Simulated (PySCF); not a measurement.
C2H7BPSi, doublet, SMILES `C=C[B]P[SiH3]`.

Method: CAM-B3LYP/def2-TZVP; geometry: GFN2-xTB; program: PySCF. No frequency check shows the geometry to be a minimum. A basis without diffuse functions makes polarisabilities too small. The stability of the open-shell solution wasn't checked. GFN2-xTB bond lengths at metals and heavier atoms can be off by up to 0.1 Å and shapes distorted, which carries into these values. GFN2-xTB doesn't know the spin state, so this open-shell geometry is rough.

Coordinates in Å:

```
C1      -3.0989    0.8340   -0.1733
C2      -2.3260   -0.2042    0.2550
B3      -0.9650   -0.5773   -0.1136
P4       0.7428   -1.0511   -0.0068
Si5      1.9971    0.7995    0.0655
H6      -4.1078    0.9728    0.1725
H7      -2.7227    1.5610   -0.8727
H8      -2.8075   -0.8879    0.9547
H9       1.0985   -1.4811   -1.2869
H10      1.7827    1.3801    1.3886
H11      3.3793    0.3599   -0.1211
H12      1.6515    1.7759   -0.9721
```

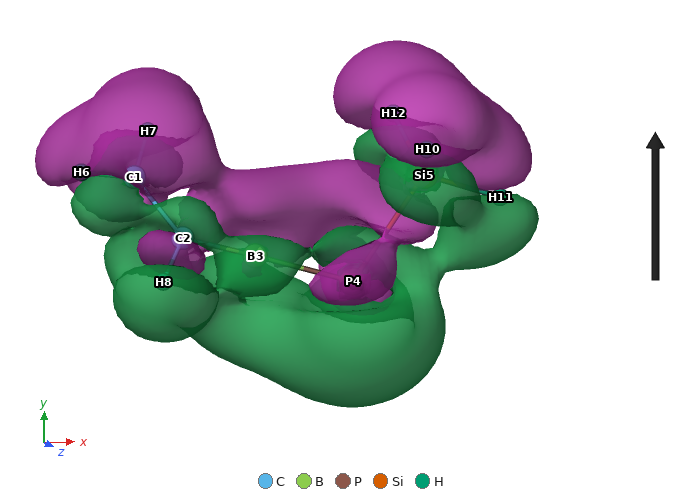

Change of the electron density in a uniform field of 0.41 V/Å along +y (arrow), surfaces at ±0.0015 e/Å³ (green: gain, purple: loss).

### How large is the response?

The induced dipole is 1.85 D (+1.84 D along the field); α along this axis, from the fields in both directions, is 90 bohr³ (13.4 Å³).

### Which atoms gain and lose the most charge?

Electrons gather most on P4 (Hirshfeld charge changes by −0.039 e) and leave C1 most (+0.019 e); 0.157 electrons are displaced in all.

Time and hardware: the PySCF run behind this (12 atoms in its input) took 4.5 min of wall time on one thread of Arm Neoverse V2. The host was shared, so the time is rough.
